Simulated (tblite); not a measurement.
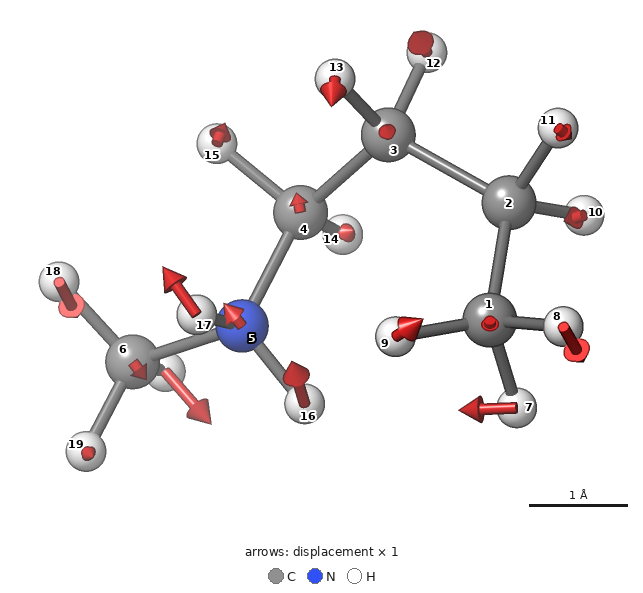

A relaxation of C5H14N (charge +1). The starting structure is drawn; red arrows show the displacements, at their true length. The two geometries are superimposed by the best rigid fit.

A ball-and-stick model, seen at a tilt.

All numbers below come from GFN2-xTB geometry optimisation, gas phase (tblite 0.8.0). 

### Which element moves most?

Hydrogen: up to 0.79 Å, against 0.32 Å for nitrogen.

### Describe the change and its energy.

Over 106 geometry steps the energy falls by 89.1 kJ/mol. The atom that moves furthest after the best rigid fit is an H atom (0.79 Å). Largest moves by element: H 0.79 Å, N 0.32 Å, C 0.24 Å. Among the contacts that change: C–N 1.405 → 1.489 Å, C–C 1.471 → 1.529 Å, C–H 1.135 → 1.090 Å, C–C 1.511 → 1.532 Å. Among the angles between lasting bonds that change: C–C–N 119.3° → 111.0°, C–C–H 119.0° → 111.4°, C–N–H 113.7° → 106.7°. Groups turn about C–C by about 25°, C–C by about 20°. Cost: 0.57 s on 1 thread of Arm Neoverse V1, on a shared host.
